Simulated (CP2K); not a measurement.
**C2H5BO (SMILES BC(C)=O) at PM6**

What is the vertical singlet–triplet gap of C2H5BO at PM6? 

The results are computed with CP2K 2026.2.

3 further runs of the same task are left out: 2 that didn't finish, 1 set aside as unsound or not needed.

## 1. The molecule

The species is C2H5BO (9 atoms), meant as a singlet with charge 0. SMILES: `BC(C)=O`. The coordinates come from a GFN2-xTB relaxation.

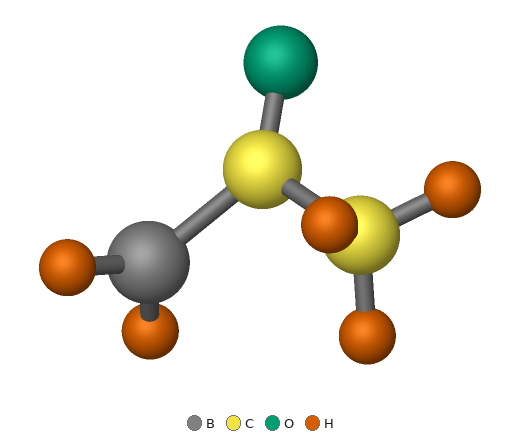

Viewed from a chosen angle; boron grey, carbon yellow, oxygen teal, hydrogen orange.

## 2. A single-point energy at PM6

Input file qs.inp:

```
&GLOBAL
  PROJECT qs
  RUN_TYPE ENERGY
  PRINT_LEVEL MEDIUM
&END GLOBAL

&FORCE_EVAL
  METHOD Quickstep
  &DFT
    &QS
      METHOD PM6
      EPS_DEFAULT 1.0E-10
      &SE
        &COULOMB
          CUTOFF [angstrom] 50
          RC_RANGE [angstrom] 0
        &END COULOMB
        &EXCHANGE
          CUTOFF [angstrom] 50
          RC_RANGE [angstrom] 0
        &END EXCHANGE
      &END SE
    &END QS
    ! no periodic images
    &POISSON
      PERIODIC NONE
      POISSON_SOLVER ANALYTIC
    &END POISSON
    &SCF
      SCF_GUESS ATOMIC
      EPS_SCF 1.0E-06
      MAX_SCF 150
      ADDED_MOS 8
      &DIAGONALIZATION
        ALGORITHM STANDARD
      &END DIAGONALIZATION
      &MIXING
        METHOD DIRECT_P_MIXING
        ALPHA 0.4
      &END MIXING
    &END SCF
    &PRINT
      &MOMENTS
        PERIODIC F
        REFERENCE COM
        MAX_MOMENT 1
      &END MOMENTS
      &MO ON
        ENERGIES T
        OCCUPATION_NUMBERS T
        NDIGITS 6
        &EACH
          QS_SCF 0
        &END EACH
        ADD_LAST NUMERIC
      &END MO
      &HIRSHFELD OFF
      &END HIRSHFELD
    &END PRINT
  &END DFT
  &SUBSYS
    &CELL
      ABC 15.2 15.7 14.8
      PERIODIC NONE
    &END CELL
    &COORD
      B     -0.773880     1.006950    -0.655910
      C      0.491850     0.091180    -0.538950
      C      0.347080    -0.786610     0.709360
      O      1.472990     0.003360    -1.241160
      H     -1.691570     0.629650    -1.267170
      H     -0.813580     2.006080    -0.057170
      H     -0.683910    -1.098490     0.854140
      H      0.997100    -1.653900     0.624830
      H      0.653910    -0.198230     1.572030
    &END COORD
    &TOPOLOGY
      &CENTER_COORDINATES
      &END CENTER_COORDINATES
    &END TOPOLOGY
  &END SUBSYS
&END FORCE_EVAL
```

Command:

```
$ OMP_NUM_THREADS=1 cp2k.psmp qs.inp > qs.out
```

Log:

```text
CP2K| version string:                                       CP2K version 2026.2
[...]
 GLOBAL| Method name                                                        CP2K
[...]
 GLOBAL| Run type                                                         ENERGY
[...]
                             - Atoms:                                          9
[...]
                             - Spherical basis functions:                     21
[...]
 Number of electrons:                                                         22
[...]
     1 P_Mix/Diag. 0.40E+00    0.0     0.77731429       -18.4332789984 -1.84E+01
[...]
    17 DIIS/Diag.  0.20E-06    0.0     0.00000051       -24.2107082005 -1.29E-11
  *** SCF run converged in    17 steps ***
  Core-core repulsion energy [eV]:                           1270.47276170906480
  Core Hamiltonian energy [eV]:                             -1060.48462867153603
  Two-electron integral energy [eV]:                        -1737.59001464149060
  Electronic energy [eV]:                                   -1929.27963599228110
  Total energy [eV]:                                         -658.80687428321653
  Atomic reference energy [eV]:                               657.88684723186145
  Heat of formation [kcal/mol]:                               -21.21632950537893
[...]
 SE_DIPOLE| Moment [Debye]          2.46396116      -0.22171965      -1.92702783
 SE_DIPOLE| Derivative [a.u.]       0.00000000       0.00000000       0.00000000
 ENERGY| Total FORCE_EVAL ( QS ) energy [hartree]            -24.210708200512336
[...]
```

Wall time 0.44 s (1 thread of Arm Neoverse N1, shared host); peak memory 0.14 GiB.

## 3. The triplet, same level

Input file mol.inp:

```
&GLOBAL
    PROJECT_NAME mol
    RUN_TYPE ENERGY
    PRINT_LEVEL MEDIUM
&END GLOBAL

&FORCE_EVAL
    METHOD QUICKSTEP
    &DFT
        MULTIPLICITY 3
        LSD T
        # Quickstep
        &QS
            METHOD PM6
            EPS_DEFAULT 1.0E-10
            &SE
                &COULOMB
                    CUTOFF [angstrom] 50
                    RC_RANGE [angstrom] 0
                &END COULOMB
                &EXCHANGE
                    CUTOFF [angstrom] 50
                    RC_RANGE [angstrom] 0
                &END EXCHANGE
            &END SE
        &END QS
        # cluster boundary conditions
        &POISSON
            PERIODIC NONE
            POISSON_SOLVER ANALYTIC
        &END POISSON
        &SCF
            SCF_GUESS ATOMIC
            EPS_SCF 1.0E-06
            MAX_SCF 150
            ADDED_MOS 8
            &DIAGONALIZATION
                ALGORITHM STANDARD
            &END DIAGONALIZATION
            &MIXING
                METHOD DIRECT_P_MIXING
                ALPHA 0.4
            &END MIXING
        &END SCF
        &PRINT
            &MOMENTS
                PERIODIC F
                REFERENCE COM
                MAX_MOMENT 1
            &END MOMENTS
            &MO ON
                ENERGIES T
                OCCUPATION_NUMBERS T
                NDIGITS 6
                &EACH
                    QS_SCF 0
                &END EACH
                ADD_LAST NUMERIC
            &END MO
            &HIRSHFELD OFF
            &END HIRSHFELD
        &END PRINT
    &END DFT
    # atoms, cell and kinds
    &SUBSYS
        &CELL
            ABC 15.2 15.7 14.8
            PERIODIC NONE
        &END CELL
        &COORD
            B     -0.773880     1.006950    -0.655910
            C      0.491850     0.091180    -0.538950
            C      0.347080    -0.786610     0.709360
            O      1.472990     0.003360    -1.241160
            H     -1.691570     0.629650    -1.267170
            H     -0.813580     2.006080    -0.057170
            H     -0.683910    -1.098490     0.854140
            H      0.997100    -1.653900     0.624830
            H      0.653910    -0.198230     1.572030
        &END COORD
        &TOPOLOGY
            &CENTER_COORDINATES
            &END CENTER_COORDINATES
        &END TOPOLOGY
    &END SUBSYS
&END FORCE_EVAL
```

Command:

```
$ OMP_NUM_THREADS=1 cp2k.psmp -i mol.inp -o mol.out
```

Log:

```text
CP2K| version string:                                       CP2K version 2026.2
[...]
 GLOBAL| Method name                                                        CP2K
[...]
 GLOBAL| Run type                                                         ENERGY
[...]
                             - Atoms:                                          9
[...]
                             - Spherical basis functions:                     21
[...]
 Number of electrons:                                                         12
[...]
     1 P_Mix/Diag. 0.40E+00    0.0     0.39488017       -18.4332789984 -1.84E+01
[...]
    27 DIIS/Diag.  0.19E-06    0.0     0.00000071       -24.1326497628 -2.32E-12
  *** SCF run converged in    27 steps ***
  Core-core repulsion energy [eV]:                           1270.47276170906480
  Core Hamiltonian energy [eV]:                             -1047.37813483728769
  Two-electron integral energy [eV]:                        -1759.55484608890470
  Electronic energy [eV]:                                   -1927.15555788173992
  Total energy [eV]:                                         -656.68279617267524
  Atomic reference energy [eV]:                               657.88684723186145
  Heat of formation [kcal/mol]:                                27.76607924231595
[...]
 SE_DIPOLE| Moment [Debye]          1.60262954       0.01308647      -1.43225098
 SE_DIPOLE| Derivative [a.u.]       0.00000000       0.00000000       0.00000000
 ENERGY| Total FORCE_EVAL ( QS ) energy [hartree]            -24.132649762847485
[...]
```

Wall time 0.5 s (1 thread of Arm Neoverse N1, shared host); peak memory 0.13 GiB.

## 4. Outcome

At PM6:

| quantity | value |
| --- | --- |
| singlet: total energy | -24.21071 Eh |
| singlet: dipole moment | 3.14 D |
| singlet: HOMO energy | -9.76 eV |
| singlet: LUMO energy | -1.02 eV |
| singlet: HOMO–LUMO gap | 8.74 eV |
| singlet: heat of formation | -21.2 kcal/mol |
| triplet: total energy | -24.13265 Eh |
| triplet: dipole moment | 2.15 D |
| triplet: HOMO energy (highest over α and β) | -7.51 eV |
| triplet: LUMO energy (lowest over α and β) | -1.50 eV |
| triplet: heat of formation | 27.8 kcal/mol |
| vertical energy of the triplet above the singlet | 2.124 eV |

What this shows: At this shape the triplet lies 2.12 eV (205 kJ/mol) above the singlet.
